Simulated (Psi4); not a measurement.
**wB97X/def2-SVP run of C3H6O3 (1,3,5-trioxane)**

Aim: the vertical ionisation energy of C3H6O3 (1,3,5-trioxane) at wB97X/def2-SVP, from 2 runs. 

The calculation is run with Psi4 1.11.

6 further runs of the same task are left out: 6 that didn't finish. Runs told in other sessions of the task aren't counted.

## 1. The system as given

C3H6O3: 12 atoms, total charge 0, spin state singlet. As SMILES, `C1OCOCO1`. The shape is that of a PBE0-D4/def2-TZVP optimisation. This is one conformer, not always the lowest.

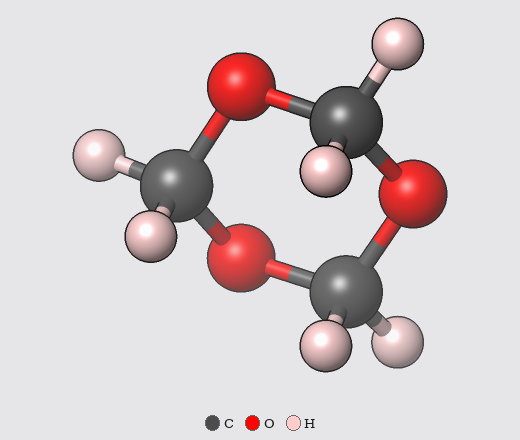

The structure, seen from a chosen angle (carbon dark grey, oxygen red, hydrogen pink).

## 2. A single-point energy at wB97X/def2-SVP

Input file input.in:

```
memory 2200 mb

molecule m {
  C
  O 1 r2
  C 2 r3 1 a3
  O 3 r4 2 a4 1 d4
  C 4 r5 3 a5 2 d5
  O 1 r6 2 a6 3 d6
  H 1 r7 6 a7 5 d7
  H 1 r8 7 a8 6 d8
  H 3 r9 2 a9 1 d9
  H 3 r10 9 a10 2 d10
  H 5 r11 6 a11 1 d11
  H 5 r12 11 a12 6 d12

  r2 = 1.398628
  r3 = 1.398621
  a3 = 109.49993
  r4 = 1.398627
  a4 = 111.46168
  d4 = 57.45032
  r5 = 1.398652
  a5 = 109.51588
  d5 = -57.43143
  r6 = 1.398619
  a6 = 111.46203
  d6 = -57.44987
  r7 = 1.088161
  a7 = 107.8595
  d7 = 175.6566
  r8 = 1.105221
  a8 = 110.69442
  d8 = -119.7449
  r9 = 1.10522
  a9 = 109.47134
  d9 = -63.81253
  r10 = 1.088155
  a10 = 110.69434
  d10 = 118.77281
  r11 = 1.10522
  a11 = 109.47936
  d11 = 63.87332
  r12 = 1.088159
  a12 = 110.68365
  d12 = -118.76498
  symmetry c1
}

set globals {
  puream               true
  e_convergence        1e-09
  d_convergence        1e-08
  scf_type             pk
  dft_radial_points    99
  dft_spherical_points 590
}

result, w = energy('wb97x/def2-SVP', return_wfn=True)
oeprop(w, 'MULLIKEN_CHARGES', 'MAYER_INDICES', 'LOWDIN_CHARGES', title='WB97X')
print_variables()
```

On the command line:

```bash
$ psi4 input.in input.out -n 1
```

input.out (excerpt; [...] marks lines left out):

```text
[...]
  Running in c1 symmetry.
[...]
  Nuclear repulsion =  272.324957112783579
[...]
  Multiplicity = 1
[...]
  Nalpha       = 24
  Nbeta        = 24
[...]
    Number of basis functions: 114
[...]
   @RKS iter   1:  -343.10059834839410   -2.22349e-01   4.81727e-03 ADIIS/DIIS
[...]
   @RKS iter  11:  -343.22863011827650   -1.19371e-12   7.70713e-09 DIIS
[...]
    Orbital Energies [Eh]
    ---------------------
    Doubly Occupied:
       1A    -19.221746     2A    -19.221744     3A    -19.221632
       4A    -10.373977     5A    -10.373966     6A    -10.373963
       7A     -1.249837     8A     -1.148456     9A     -1.148449
      10A     -0.843392    11A     -0.843375    12A     -0.728534
      13A     -0.663903    14A     -0.651937    15A     -0.606380
      16A     -0.606366    17A     -0.562474    18A     -0.545595
      19A     -0.545585    20A     -0.442561    21A     -0.442516
      22A     -0.402279    23A     -0.402263    24A     -0.386365
[...]
  @RKS Final Energy:  -343.22863011827650
   => Energetics <=
    Nuclear Repulsion Energy =            272.3249571127835793
    One-Electron Energy =               -1008.3498369301673847
    Two-Electron Energy =                 423.9648451117648165
    DFT Exchange-Correlation Energy =     -31.1685954126574316
    Empirical Dispersion Energy =           0.0000000000000000
    VV10 Nonlocal Energy =                  0.0000000000000000
    Total Energy =                       -343.2286301182764987
[...]
 Multipole Moments:
 ------------------------------------------------------------------------------------
     Multipole            Electronic (a.u.)      Nuclear  (a.u.)        Total (a.u.)
 ------------------------------------------------------------------------------------
 L = 1.  Multiply by 2.5417464519 to convert [e a0] to [Debye]
 Dipole X            :          1.9220670           -2.6025080           -0.6804410
 Dipole Y            :          1.0292903           -1.3935364           -0.3642461
 Dipole Z            :          0.7274229           -0.9848506           -0.2574277
 Magnitude           :                                                    0.8135996
[...]
  Mulliken Charges: (a.u.)
   Center  Symbol    Alpha    Beta     Spin     Total
       1     C     2.83079  2.83079  0.00000  0.33842
       2     O     4.19078  4.19078  0.00000 -0.38157
       3     C     2.83079  2.83079  0.00000  0.33842
       4     O     4.19081  4.19081  0.00000 -0.38162
       5     C     2.83079  2.83079  0.00000  0.33842
       6     O     4.19081  4.19081  0.00000 -0.38162
       7     H     0.47539  0.47539  0.00000  0.04922
       8     H     0.50303  0.50303  0.00000 -0.00605
       9     H     0.50303  0.50303  0.00000 -0.00605
      10     H     0.47539  0.47539  0.00000  0.04922
      11     H     0.50300  0.50300  0.00000 -0.00599
[...]
```

Run time: 89 s. Hardware: 1 thread of AMD EPYC, shared host; peak memory 1 GiB.

## 3. The doublet cation at the same level

Input file c3h6o3.xyz:

```xyz
12
C3H6O3
C      1.263760     0.018460     0.381760
O      0.396100     0.903550     1.029790
C     -0.789660     1.015690     0.296620
O     -1.402230    -0.229290     0.120720
C     -0.513520    -1.101480    -0.516230
O      0.675840    -1.238480     0.206870
H      2.142230    -0.108680     1.011220
H      1.545650     0.433620    -0.602970
H     -0.571510     1.461810    -0.690750
H     -1.472820     1.646940     0.861330
H     -0.287280    -0.722120    -1.529350
H     -0.986560    -2.080020    -0.568990
```

Input file run.py:

```python
import psi4

psi4.set_memory(2200000000)
psi4.set_num_threads(1)
psi4.set_output_file('psi4.out', False)

with open('c3h6o3.xyz') as f:
    atoms = ''.join(f.readlines()[2:])
m = psi4.geometry('1 2\n' + atoms + 'symmetry c1')

options = {'reference': 'uks', 'puream': True, 'e_convergence': 1e-09, 'd_convergence': 1e-08, 'scf_type': 'pk', 'dft_radial_points': 99, 'dft_spherical_points': 590, 'maxiter': 100}
psi4.set_options(options)

energy_value = psi4.energy('wb97x/def2-SVP', molecule=m)
print(f'wb97x/def2-SVP energy: {energy_value:.10f} Eh')
for k, v in sorted(psi4.core.scalar_variables().items()):
    print(f'{k:45s} {v:18.10f}')
```

On the command line:

```bash
$ python run.py
```

psi4.out (excerpt; [...] marks lines left out):

```text
[...]
  Running in c1 symmetry.
[...]
  Nuclear repulsion =  272.324953065605996
[...]
  Multiplicity = 2
[...]
  Nalpha       = 24
  Nbeta        = 23
[...]
    Number of basis functions: 114
[...]
   @UKS iter   1:  -342.75343720047744    1.24812e-01   3.68840e-03 DIIS/ADIIS
[...]
   @UKS iter  18:  -342.83671896364996   -2.18847e-11   4.30856e-09 DIIS
[...]
   @S^2 Observed:                7.550675123E-01
[...]
    Orbital Energies [Eh]
    ---------------------
    Alpha Occupied:
       1A    -19.502491     2A    -19.502430     3A    -19.502231
       4A    -10.613254     5A    -10.613163     6A    -10.613153
       7A     -1.517463     8A     -1.417501     9A     -1.417404
      10A     -1.092374    11A     -1.092290    12A     -0.982540
      13A     -0.910298    14A     -0.904060    15A     -0.862777
      16A     -0.862743    17A     -0.814333    18A     -0.790179
      19A     -0.790175    20A     -0.698677    21A     -0.698672
      22A     -0.671461    23A     -0.671357    24A     -0.654455
    Alpha Virtual:
      25A     -0.044586    26A     -0.018223    27A     -0.018200
[...]
  @UKS Final Energy:  -342.83671896364996
   => Energetics <=
    Nuclear Repulsion Energy =            272.3249530656059960
    One-Electron Energy =                -996.2487240569410005
    Two-Electron Energy =                 412.0438654055727739
    DFT Exchange-Correlation Energy =     -30.9568133778877446
    Empirical Dispersion Energy =           0.0000000000000000
    VV10 Nonlocal Energy =                  0.0000000000000000
    Total Energy =                       -342.8367189636499575
  UHF NO Occupations:
  HONO-2 :   22  A 1.9991351
  HONO-1 :   23  A 1.9991326
[...]
 Multipole Moments:
 ------------------------------------------------------------------------------------
     Multipole            Electronic (a.u.)      Nuclear  (a.u.)        Total (a.u.)
 ------------------------------------------------------------------------------------
 L = 1.  Multiply by 2.5417464519 to convert [e a0] to [Debye]
 Dipole X            :         -0.4046141            0.6821997            0.2775855
 Dipole Y            :         -0.6915508            1.1653566            0.4738058
 Dipole Z            :          1.6602358           -2.8038313           -1.1435955
 Magnitude           :                                                    1.2686041
[...]
```

Standard output:

```text
wb97x/def2-SVP energy: -342.8367189636 Eh
CURRENT ENERGY                                   -342.8367189636
CURRENT REFERENCE ENERGY                         -342.8367189636
DD SOLVATION ENERGY                                 0.0000000000
DFT FUNCTIONAL TOTAL ENERGY                      -342.8367189636
DFT TOTAL ENERGY                                 -342.8367189636
DFT VV10 ENERGY                                     0.0000000000
DFT XC ENERGY                                     -30.9568133779
GRID ELECTRONS ALPHA                               23.9999990318
GRID ELECTRONS BETA                                22.9999989688
GRID ELECTRONS TOTAL                               46.9999980006
NUCLEAR REPULSION ENERGY                          272.3249530656
ONE-ELECTRON ENERGY                              -996.2487240569
PCM POLARIZATION ENERGY                             0.0000000000
PE ENERGY                                           0.0000000000
SCF ITERATION ENERGY                             -342.8367189636
SCF ITERATIONS                                     18.0000000000
SCF TOTAL ENERGY                                 -342.8367189636
TWO-ELECTRON ENERGY                               412.0438654056
XC GRID RADIAL POINTS                              99.0000000000
XC GRID SPHERICAL POINTS                          590.0000000000
XC GRID TOTAL POINTS                           650386.0000000000
```

Wall time 3.7 min (1 thread of AMD EPYC, shared host); peak memory 0.99 GiB.

## 4. Summary of results

Level: wB97X/def2-SVP.

```
                                          quantity          value
                      singlet C3H6O3: total energy  -343.22863 Eh
                     singlet C3H6O3: dipole moment         2.07 D
                       singlet C3H6O3: HOMO energy      -10.51 eV
                       singlet C3H6O3: LUMO energy        4.08 eV
                     singlet C3H6O3: HOMO–LUMO gap       14.60 eV
                      doublet cation: total energy  -342.83672 Eh
doublet cation: HOMO energy (highest over α and β)      -17.21 eV
 doublet cation: LUMO energy (lowest over α and β)      -10.83 eV
                              doublet cation: ⟨S²⟩          0.755
vertical ionisation energy (to the doublet cation)      10.664 eV
```

**Reading.** Removing an electron at fixed nuclei costs 10.66 eV (246 kcal/mol). −ε(HOMO) before ionisation, 10.51 eV, is 0.15 eV below this ionisation energy.
